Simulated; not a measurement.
## Nudged elastic band, with input and output: Si62P (part 1 of 4)

Si62P (defect cell, 63 atoms in the cell), computed with DFT PBE, scalar-relativistic, plane waves, PAW, PAW set soft_1, spin-polarised.

It belongs to a series of runs on one base structure; here: band between the two ends.

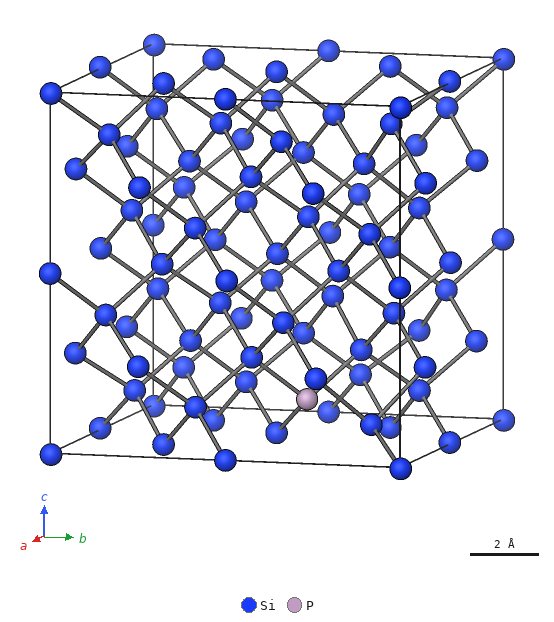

*The input geometry (ball-and-stick view of the cell of the calculation, seen slightly off an axis).*

## Input
```yaml
crystal:
  lattice:
    - [10.86, 0.0, 0.0]
    - [0.0, 10.86, 0.0]
    - [0.0, 0.0, 10.86]
  atoms:
    - { symbol: Si, position: [0.50715028, -0.00272997, 0.00291458] }
    - { symbol: Si, position: [0.62214456, 0.12992264, 0.12837299] }
    - { symbol: Si, position: [0.75009818, 0.25031976, 0.00037504] }
    - { symbol: Si, position: [0.8716042, 0.37750814, 0.12516762] }
    - { symbol: Si, position: [0.74762854, -0.0027041, 0.24333158] }
    - { symbol: Si, position: [0.87516927, 0.12197091, 0.37083666] }
    - { symbol: Si, position: [-0.0037882, 0.00107768, -0.00420932] }
    - { symbol: Si, position: [0.12324873, 0.12291215, 0.12506513] }
    - { symbol: Si, position: [0.25073418, 0.24620175, 0.00015679] }
    - { symbol: Si, position: [0.37007223, 0.37476826, 0.12793331] }
    - { symbol: Si, position: [0.49999631, 0.49970924, 0.00905799] }
    - { symbol: P, position: [0.62648176, 0.62429594, 0.12406679] }
    - { symbol: Si, position: [0.84969266, 0.87391025, 0.09343886] }
    - { symbol: Si, position: [0.25022013, -0.00247906, 0.24936932] }
    - { symbol: Si, position: [0.37388453, 0.12323197, 0.3766412] }
    - { symbol: Si, position: [0.49611594, 0.25256607, 0.25438244] }
    - { symbol: Si, position: [0.62252708, 0.37477242, 0.38047881] }
    - { symbol: Si, position: [0.7414118, 0.499712, 0.25058388] }
    - { symbol: Si, position: [0.87069833, 0.62854022, 0.36917292] }
    - { symbol: Si, position: [0.50110347, -0.00252737, 0.50033721] }
    - { symbol: Si, position: [0.62539867, 0.12293063, 0.62724599] }
    - { symbol: Si, position: [0.75032989, 0.24621573, 0.49979309] }
    - { symbol: Si, position: [0.87494262, 0.37737198, 0.62169826] }
    - { symbol: Si, position: [0.75465331, 0.00112683, 0.75426423] }
    - { symbol: Si, position: [0.87941947, 0.13296551, 0.87107593] }
    - { symbol: Si, position: [-0.00138426, 0.50058739, -0.00030274] }
    - { symbol: Si, position: [0.12101421, 0.62793133, 0.12413623] }
    - { symbol: Si, position: [0.2496431, 0.75091639, 0.00022093] }
    - { symbol: Si, position: [0.37815817, 0.87234412, 0.12464748] }
    - { symbol: Si, position: [-0.00141997, 0.25110724, 0.24913383] }
    - { symbol: Si, position: [0.1231253, 0.37548312, 0.37588529] }
    - { symbol: Si, position: [0.24532367, 0.5019596, 0.25132348] }
    - { symbol: Si, position: [0.3744525, 0.62346311, 0.37597628] }
    - { symbol: Si, position: [0.50182135, 0.74235419, 0.24864875] }
    - { symbol: Si, position: [0.62581366, 0.87237489, 0.37230124] }
    - { symbol: Si, position: [0.0007811, -0.0001988, 0.49768898] }
    - { symbol: Si, position: [0.12637709, 0.12508875, 0.62407974] }
    - { symbol: Si, position: [0.25004006, 0.25053171, 0.50042492] }
    - { symbol: Si, position: [0.37455764, 0.37550526, 0.6273584] }
    - { symbol: Si, position: [0.49914338, 0.50199792, 0.50513309] }
    - { symbol: Si, position: [0.62636323, 0.62793691, 0.62944765] }
    - { symbol: Si, position: [0.7502031, 0.75096193, 0.50083711] }
    - { symbol: Si, position: [0.87595304, 0.87693751, 0.62443752] }
    - { symbol: Si, position: [0.25276475, -0.00018019, 0.74973015] }
    - { symbol: Si, position: [0.37962226, 0.12193297, 0.87536115] }
    - { symbol: Si, position: [0.50131078, 0.25111364, 0.7518805] }
    - { symbol: Si, position: [0.62534087, 0.37745934, 0.87881731] }
    - { symbol: Si, position: [0.75087844, 0.5005203, 0.75183812] }
    - { symbol: Si, position: [0.8792718, 0.62544631, 0.87122642], spin: 0.15 }
    - { symbol: Si, position: [-0.01602714, 0.75496468, 0.23352051] }
    - { symbol: Si, position: [0.11978862, 0.87319734, 0.36864719] }
    - { symbol: Si, position: [-0.00207378, 0.50405818, 0.49673628] }
    - { symbol: Si, position: [0.12610086, 0.62570658, 0.62443571] }
    - { symbol: Si, position: [0.25064691, 0.75009008, 0.49983285] }
    - { symbol: Si, position: [0.38184501, 0.87317642, 0.63076975] }
    - { symbol: Si, position: [0.00421362, 0.25646367, 0.74632806] }
    - { symbol: Si, position: [0.12886952, 0.37737828, 0.87560938] }
    - { symbol: Si, position: [0.25383221, 0.50406839, 0.75260217] }
    - { symbol: Si, position: [0.38142494, 0.62855833, 0.87978707] }
    - { symbol: Si, position: [0.51706378, 0.75495417, 0.76652245] }
    - { symbol: Si, position: [0.65709568, 0.87390135, 0.90084049] }
    - { symbol: Si, position: [0.00147541, 0.75221, 0.74895966] }
    - { symbol: Si, position: [0.12599921, 0.87689018, 0.87444688] }
magnetization:
  spin_polarized: true
basis:
  ecutwfc: 420.0
kpoints:
  mp_grid: { grid: [1, 1, 1] }
hamiltonian:
  xc: pbe
  pseudopotentials: { kind: paw, paw: { folder: soft_1 } }
scf:
  occupations: { method: gaussian, width: 0.02 }
  lower_state_search: "off"
neb:
  images: 7
  f_tol: 0.03
  initial_path: linear
  max_iterations: 19
  final_atoms:
    - { symbol: Si, position: [0.50386288, -0.00299114, 0.000656] }
    - { symbol: Si, position: [0.62508225, 0.12560453, 0.12491775] }
    - { symbol: Si, position: [0.74992592, 0.25097423, 7.408e-05] }
    - { symbol: Si, position: [0.86944143, 0.38054588, 0.12500331] }
    - { symbol: Si, position: [0.749344, -0.00299114, 0.24613712] }
    - { symbol: Si, position: [0.87339372, 0.12420782, 0.3729995] }
    - { symbol: Si, position: [0.00145978, 0.00145978, -0.00246624] }
    - { symbol: Si, position: [0.12509099, 0.12509099, 0.12542994] }
    - { symbol: Si, position: [0.24978876, 0.24978876, 0.00076857] }
    - { symbol: Si, position: [0.37505024, 0.37505024, 0.12699814] }
    - { symbol: Si, position: [0.50440175, 0.50440175, 0.01408982] }
    - { symbol: P, position: [0.7475491, 0.7475491, 0.0024509] }
    - { symbol: Si, position: [0.87395657, 0.87395657, 0.116097] }
    - { symbol: Si, position: [0.25159205, -0.00323887, 0.24946073] }
    - { symbol: Si, position: [0.37437084, 0.1227395, 0.37562916] }
    - { symbol: Si, position: [0.49872625, 0.24803394, 0.25127375] }
    - { symbol: Si, position: [0.62300186, 0.37505024, 0.37494976] }
    - { symbol: Si, position: [0.73591018, 0.50440175, 0.24559825] }
    - { symbol: Si, position: [0.86944143, 0.62499669, 0.36945412] }
    - { symbol: Si, position: [0.50053927, -0.00323887, 0.49840795] }
    - { symbol: Si, position: [0.62457006, 0.12509099, 0.62490901] }
    - { symbol: Si, position: [0.74923143, 0.24978876, 0.50021124] }
    - { symbol: Si, position: [0.87339372, 0.3770005, 0.62579218] }
    - { symbol: Si, position: [0.75246624, 0.00145978, 0.74854022] }
    - { symbol: Si, position: [0.87618995, 0.1275109, 0.87381005] }
    - { symbol: Si, position: [-0.00299114, 0.50386288, 0.000656] }
    - { symbol: Si, position: [0.12560453, 0.62508225, 0.12491775] }
    - { symbol: Si, position: [0.25097423, 0.74992592, 7.408e-05] }
    - { symbol: Si, position: [0.38054588, 0.86944143, 0.12500331] }
    - { symbol: Si, position: [-0.00323887, 0.25159205, 0.24946073] }
    - { symbol: Si, position: [0.1227395, 0.37437084, 0.37562916] }
    - { symbol: Si, position: [0.24803394, 0.49872625, 0.25127375] }
    - { symbol: Si, position: [0.37505024, 0.62300186, 0.37494976] }
    - { symbol: Si, position: [0.50440175, 0.73591018, 0.24559825] }
    - { symbol: Si, position: [0.62499669, 0.86944143, 0.36945412] }
    - { symbol: Si, position: [0.00069835, 0.00069835, 0.49792318] }
    - { symbol: Si, position: [0.12515654, 0.12515654, 0.62484346] }
    - { symbol: Si, position: [0.24939992, 0.24939992, 0.50060008] }
    - { symbol: Si, position: [0.37437084, 0.37437084, 0.6272605] }
    - { symbol: Si, position: [0.49872625, 0.49872625, 0.50196606] }
    - { symbol: Si, position: [0.62508225, 0.62508225, 0.62439547] }
    - { symbol: Si, position: [0.74992592, 0.74992592, 0.49902577] }
    - { symbol: Si, position: [0.87618995, 0.87618995, 0.6224891] }
    - { symbol: Si, position: [0.25207682, 0.00069835, 0.74930165] }
    - { symbol: Si, position: [0.3770005, 0.12420782, 0.87660628] }
    - { symbol: Si, position: [0.50053927, 0.25159205, 0.75323887] }
    - { symbol: Si, position: [0.62499669, 0.38054588, 0.88055857] }
    - { symbol: Si, position: [0.749344, 0.50386288, 0.75299114] }
    - { symbol: Si, position: [0.87395657, 0.633903, 0.87604343] }
    - { symbol: Si, position: [-0.00299114, 0.749344, 0.24613712] }
    - { symbol: Si, position: [0.12420782, 0.87339372, 0.3729995] }
    - { symbol: Si, position: [-0.00323887, 0.50053927, 0.49840795] }
    - { symbol: Si, position: [0.12509099, 0.62457006, 0.62490901] }
    - { symbol: Si, position: [0.24978876, 0.74923143, 0.50021124] }
    - { symbol: Si, position: [0.3770005, 0.87339372, 0.62579218] }
    - { symbol: Si, position: [0.00069835, 0.25207682, 0.74930165] }
    - { symbol: Si, position: [0.12420782, 0.3770005, 0.87660628] }
    - { symbol: Si, position: [0.25159205, 0.50053927, 0.75323887] }
    - { symbol: Si, position: [0.38054588, 0.62499669, 0.88055857] }
    - { symbol: Si, position: [0.50386288, 0.749344, 0.75299114] }
    - { symbol: Si, position: [0.633903, 0.87395657, 0.87604343] }
    - { symbol: Si, position: [0.00145978, 0.75246624, 0.74854022] }
    - { symbol: Si, position: [0.1275109, 0.87618995, 0.87381005] }
  order_check: false
```

Machine: 4 threads of Arm Neoverse V1, 24 GiB of memory available, shared host.

Command:
```bash
dft run input.yaml --threads 4 --pin off --max-ram 10240MiB --backend cpu --events-out ev --progress --plain --runs-dir out
```

## Output
```
Warning: neb: disabling space-group detection — the band's intermediate images generally break the endpoint symmetry, so no spatial operation reduces the k-mesh or symmetrises the density, except that a semilocal band can use its path's symmetry ahead of convergence; time reversal is kept, so that k and −k are solved as one point where they differ and the mesh holds both, and exact exchange and, on two spinor components, a DFT+U term hold to it where the run has them: on two components no moment then forms, and a state that bears one, which a typed moment (crystal.atoms[].spin; refused beside efield: under a hybrid functional) reaches, can lie lower, under hf by electronvolts; crystal.symmetry.detect: false (a key that needs symmetry detection or time reversal refuses this as the deck is read) with time_reversal: false beside it drops time reversal too
Engine: dft, aarch64-unknown-linux-gnu
Pseudopotentials: kind: paw
Pseudopotential: Si, paw, valence charge 4, recommended cutoff 420 eV (normal), [file]
Pseudopotential: P, paw, valence charge 5, recommended cutoff 420 eV (normal), [file]
Functional definition: PBE
  parameter kappa = 0.804
  parameter beta = 0.06672455060314922
  exchange = pbe_x(kappa = kappa, mu = beta*pi^2/3)
  correlation = pbe_c(beta = beta)
parallel-image band execution: 4 concurrent image workers
NEB image 0
Crystal: 63 atoms, lattice volume = 1280.824 Å³
Basis set: ecut = 420 eV, 25173 PW (Γ), exchange–correlation on 150×150×150 points (8 copies of the dense FFT grid, shifted against one another)
Bands: 190, of which v1, the nominal top of the filled ones, is band 127 counted from 1 (126 counted from 0)
Symmetry: 1 space group operations
k-points: 1
Non-local potential: Si, projectors of the file, l = 0: 2, l = 1: 2, l = 2: 1
Non-local potential: P, projectors of the file, l = 0: 2, l = 1: 2, l = 2: 1
PAW form: soft (Blöchl's): semilocal exchange-correlation on the pseudo side does not see the compensation charge
PAW one-centre angular grid: Si, 110 points (default); XC on 64 Gauss nodes
PAW one-centre angular grid: P, 110 points (default); XC on 64 Gauss nodes
Initial density: superposition of atomic densities (chi_scale 0.1, normalization cell)
Starting moments: Σ|m| = 0.15 μB on 1 of 63 sites
Initial wavefunctions: pseudopotential atomic-orbital guess
Functional: x = pbe(κ = 0.804, μ = 0.2195149727645171), c = pbe(β = 0.06672455060314922)
SCF iter   1: F=—  HF=-40173.347145 eV  |F-HF|=—  |Δ(HF+E_count)|=         —  Δρ=2.37e-2 (↑2.37e-2 ↓2.36e-2)  dr2=2.70e1  dr2_m=1.16e-2  M=0.810 μB ∫|m|=0.817 μB  β_m=1.00  ethr=3.10e-3  ⟨swp⟩=9.0  Hψ=2092  notcnv=0  defer=48
preconditioner: auto → Resta (q_TF=auto, 2.082 Å⁻¹)  ε∞=5.2  [insulator: Δε(μ)=0.037 eV  Ē_g=8.010 eV  σ=0.020 eV  W_gap=0.81  n_scr=178 (ndim 8)  ℏωp=16.5 eV  f_vac=0.000  D(μ)=23.91/eV (n_scr^D=146)  ε∞_Penn≈5.2]
spin=Collinear: Resta preconditioning applied to the charge; magnetization (m = ρ↑ − ρ↓) channel mixes plain (no charge-response kernel on spin).
SCF iter   2: F=—  HF=-40170.572818 eV  |F-HF|=—  |Δ(HF+E_count)|=    2.77e0  Δρ=1.77e-2 (↑1.77e-2 ↓1.77e-2)  dr2=1.54e1  dr2_m=4.44e-3  M=1.000 μB ∫|m|=1.085 μB  β_m=1.00  ethr=3.10e-3  ⟨swp⟩=1.0  Hψ=438  notcnv=0  defer=57
SCF iter   3: F=—  HF=-40167.065977 eV  |F-HF|=—  |Δ(HF+E_count)|=    3.51e0  Δρ=2.24e-3 (↑2.24e-3 ↓2.20e-3)  dr2=5.39e-1  dr2_m=5.00e-4  M=1.000 μB ∫|m|=1.172 μB  β_m=1.00  ethr=3.10e-3  ⟨swp⟩=3.0  Hψ=550  notcnv=0  defer=57
SCF iter   4: F=—  HF=-40167.082627 eV  |F-HF|=—  |Δ(HF+E_count)|=   1.67e-2  Δρ=1.35e-3 (↑1.35e-3 ↓1.32e-3)  dr2=1.24e-1  dr2_m=1.46e-4  M=1.000 μB ∫|m|=1.201 μB  β_m=1.00  ethr=2.13e-4  ⟨swp⟩=4.0  Hψ=586  notcnv=0  defer=112
SCF iter   5: F=—  HF=-40167.139749 eV  |F-HF|=—  |Δ(HF+E_count)|=   5.71e-2  Δρ=9.18e-4 (↑9.18e-4 ↓9.10e-4)  dr2=3.80e-2  dr2_m=2.41e-5  M=1.000 μB ∫|m|=1.214 μB  β_m=1.00  ethr=4.91e-5  ⟨swp⟩=3.0  Hψ=427  notcnv=0  defer=112
SCF iter   6: F=—  HF=-40167.189109 eV  |F-HF|=—  |Δ(HF+E_count)|=   4.94e-2  Δρ=2.01e-4 (↑2.01e-4 ↓1.99e-4)  dr2=3.72e-3  dr2_m=5.45e-6  M=1.000 μB ∫|m|=1.218 μB  β_m=0.30  ethr=1.50e-5  ⟨swp⟩=2.5  Hψ=537  notcnv=0  defer=112
Mixer restart at iter 6: flushing history
spin-set hold released at iteration 6 (site moments contracting): the magnetisation degrees of freedom join the quasi-Newton model from the next iteration; the mixer history was flushed
SCF iter   7: F=—  HF=-40167.189680 eV  |F-HF|=—  |Δ(HF+E_count)|=   5.70e-4  Δρ=1.49e-4 (↑1.49e-4 ↓1.48e-4)  dr2=1.72e-3  dr2_m=3.00e-6  M=1.000 μB ∫|m|=1.218 μB  β_m=0.64  ethr=1.47e-6  ⟨swp⟩=2.0  Hψ=334  notcnv=0  defer=112
SCF iter   8: F=—  HF=-40167.191288 eV  |F-HF|=—  |Δ(HF+E_count)|=   1.61e-3  Δρ=4.32e-5 (↑4.32e-5 ↓4.07e-5)  dr2=1.61e-4  dr2_m=4.96e-7  M=1.000 μB ∫|m|=1.218 μB  β_m=0.77  ethr=6.79e-7  ⟨swp⟩=2.0  Hψ=521  notcnv=0  defer=112
SCF iter   9: F=—  HF=-40167.191537 eV  |F-HF|=—  |Δ(HF+E_count)|=   2.49e-4  Δρ=1.60e-5 (↑1.53e-5 ↓1.60e-5)  dr2=3.30e-5  dr2_m=6.11e-8  M=1.000 μB ∫|m|=1.218 μB  β_m=0.81  ethr=6.35e-8  ⟨swp⟩=2.5  Hψ=522  notcnv=0  defer=112
SCF iter  10: F=—  HF=-40167.190962 eV  |F-HF|=—  |Δ(HF+E_count)|=   5.75e-4  Δρ=3.87e-6 (↑3.87e-6 ↓3.69e-6)  dr2=1.88e-6  dr2_m=1.24e-8  M=1.000 μB ∫|m|=1.218 μB  β_m=0.85  ethr=1.30e-8  ⟨swp⟩=2.0  Hψ=633  notcnv=0  defer=112
SCF iter  11: F=—  HF=-40167.190963 eV  |F-HF|=—  |Δ(HF+E_count)|=   9.94e-7  Δρ=9.02e-7 (↑9.02e-7 ↓8.90e-7)  dr2=1.00e-7  dr2_m=1.74e-9  M=1.000 μB ∫|m|=1.218 μB  β_m=0.88  ethr=7.43e-10  ⟨swp⟩=2.0  Hψ=521  notcnv=0  defer=112
iter 12 did not close the SCF: its close was put off for a magnetic moment that had not settled (scf_convergence_deferred on its scf_iter line)
SCF iter  12: F=-40167.190963 eV  HF=-40167.190963 eV  |F-HF|=6.22e-9  |Δ(HF+E_count)|=   1.05e-9  Δρ=3.06e-7 (↑2.76e-7 ↓3.06e-7)  dr2=1.12e-8  dr2_m=4.02e-10  M=1.000 μB ∫|m|=1.218 μB  β_m=0.88  ethr=3.95e-11  ⟨swp⟩=5.0  Hψ=1063  notcnv=0
SCF iter  13: F=-40167.190963 eV  HF=-40167.190963 eV  |F-HF|=1.75e-10  |Δ(HF+E_count)|=   1.94e-9  Δρ=1.24e-7 (↑1.24e-7 ↓1.07e-7)  dr2=7.09e-10  dr2_m=9.42e-11  M=1.000 μB ∫|m|=1.218 μB  ethr=4.44e-12  ⟨swp⟩=1.5  Hψ=833  notcnv=0
SCF 1 converged in 13 iterations: F = -40167.190963 eV  dr2 = 7.09e-10
  greatest PAW one-centre occupation: 0.790 electrons in one spin orbital (limit 2), on the P atom at site 11 (counted from 0), in its partial waves of l = 0
NSCF: frozen V_eff on 1 k-points
NEB image 8
SCF iter   1: F=—  HF=-40173.310319 eV  |F-HF|=—  |Δ(HF+E_count)|=         —  Δρ=2.37e-2 (↑2.37e-2 ↓2.37e-2)  dr2=2.73e1  dr2_m=1.56e-3  M=0.061 μB ∫|m|=0.090 μB  β_m=0.30  ethr=3.10e-3  ⟨swp⟩=8.0  Hψ=2184  notcnv=0  defer=49
preconditioner: auto → Resta (q_TF=auto, 2.082 Å⁻¹)  ε∞=5.2  [insulator: Δε(μ)=0.741 eV  Ē_g=8.045 eV  σ=0.020 eV  W_gap=0.73  n_scr=178 (ndim 8)  ℏωp=16.5 eV  f_vac=0.000  D(μ)=89.77/eV (n_scr^D=948)  ε∞_Penn≈5.2]
spin=Collinear: Resta preconditioning applied to the charge; magnetization (m = ρ↑ − ρ↓) channel mixes plain (no charge-response kernel on spin).
SCF iter   2: F=—  HF=-40170.441916 eV  |F-HF|=—  |Δ(HF+E_count)|=    2.87e0  Δρ=1.77e-2 (↑1.77e-2 ↓1.77e-2)  dr2=1.52e1  dr2_m=9.46e-4  M=0.106 μB ∫|m|=0.128 μB  β_m=0.30  ethr=3.10e-3  ⟨swp⟩=1.0  Hψ=438  notcnv=0  defer=52
SCF iter   3: F=—  HF=-40166.944701 eV  |F-HF|=—  |Δ(HF+E_count)|=    3.50e0  Δρ=2.24e-3 (↑2.24e-3 ↓2.07e-3)  dr2=5.73e-1  dr2_m=9.00e-4  M=0.225 μB ∫|m|=0.238 μB  β_m=0.30  ethr=3.10e-3  ⟨swp⟩=2.5  Hψ=459  notcnv=0  defer=52
SCF iter   4: F=—  HF=-40166.985481 eV  |F-HF|=—  |Δ(HF+E_count)|=   4.08e-2  Δρ=1.31e-3 (↑1.31e-3 ↓1.27e-3)  dr2=1.05e-1  dr2_m=1.61e-3  M=0.444 μB ∫|m|=0.454 μB  β_m=0.30  ethr=2.26e-4  ⟨swp⟩=3.0  Hψ=436  notcnv=0  defer=112
SCF iter   5: F=—  HF=-40167.024230 eV  |F-HF|=—  |Δ(HF+E_count)|=   3.87e-2  Δρ=1.26e-3 (↑1.26e-3 ↓1.13e-3)  dr2=4.84e-2  dr2_m=4.26e-3  M=0.776 μB ∫|m|=0.786 μB  β_m=0.30  ethr=4.14e-5  ⟨swp⟩=2.0  Hψ=450  notcnv=0  defer=112
SCF iter   6: F=—  HF=-40167.086303 eV  |F-HF|=—  |Δ(HF+E_count)|=   6.21e-2  Δρ=7.88e-4 (↑7.59e-4 ↓7.88e-4)  dr2=1.11e-2  dr2_m=5.43e-3  M=0.984 μB ∫|m|=1.002 μB  β_m=0.30  ethr=1.91e-5  ⟨swp⟩=2.5  Hψ=537  notcnv=0  defer=112
SCF iter   7: F=—  HF=-40167.100236 eV  |F-HF|=—  |Δ(HF+E_count)|=   1.39e-2  Δρ=6.11e-4 (↑5.62e-4 ↓6.11e-4)  dr2=2.64e-3  dr2_m=3.67e-3  M=1.000 μB ∫|m|=1.033 μB  β_m=0.30  ethr=4.40e-6  ⟨swp⟩=2.0  Hψ=452  notcnv=0  defer=112
Mixer restart at iter 7: flushing history
spin-set hold released at iteration 7 (site moments contracting): the magnetisation degrees of freedom join the quasi-Newton model from the next iteration; the mixer history was flushed
[...]
  greatest PAW one-centre occupation: 0.792 electrons in one spin orbital (limit 2), on the P atom at site 11 (counted from 0), in its partial waves of l = 0
NSCF: frozen V_eff on 1 k-points
NEB end point (image 0): max|allowed force component| = 2.355e-2 eV/Å (the criterion of neb.relax_end_points is 1.000e-2)
NEB end point (image 8): max|allowed force component| = 1.316e-2 eV/Å (the criterion of neb.relax_end_points is 1.000e-2)
NEB image 1
preconditioner: auto → Resta (q_TF=auto, 2.082 Å⁻¹)  ε∞=5.3  [insulator: Δε(μ)=0.036 eV  Ē_g=7.990 eV  σ=0.020 eV  W_gap=0.79  n_scr=178 (ndim 8)  ℏωp=16.5 eV  f_vac=0.000  D(μ)=25.40/eV (n_scr^D=146)  ε∞_Penn≈5.3]
spin=Collinear: Resta preconditioning applied to the charge; magnetization (m = ρ↑ − ρ↓) channel mixes plain (no charge-response kernel on spin).
Mixer restart at iter 6: flushing history
spin-set hold released at iteration 6 (site moments contracting): the magnetisation degrees of freedom join the quasi-Newton model from the next iteration; the mixer history was flushed
  greatest PAW one-centre occupation: 0.810 electrons in one spin orbital (limit 2), on the P atom at site 11 (counted from 0), in its partial waves of l = 0
```

Timing: the PBE path search behind this (63 atoms in its input) needed 27 min (wall time) on 4 threads of Arm Neoverse V1. The machine was shared with other jobs. The program was a development build.
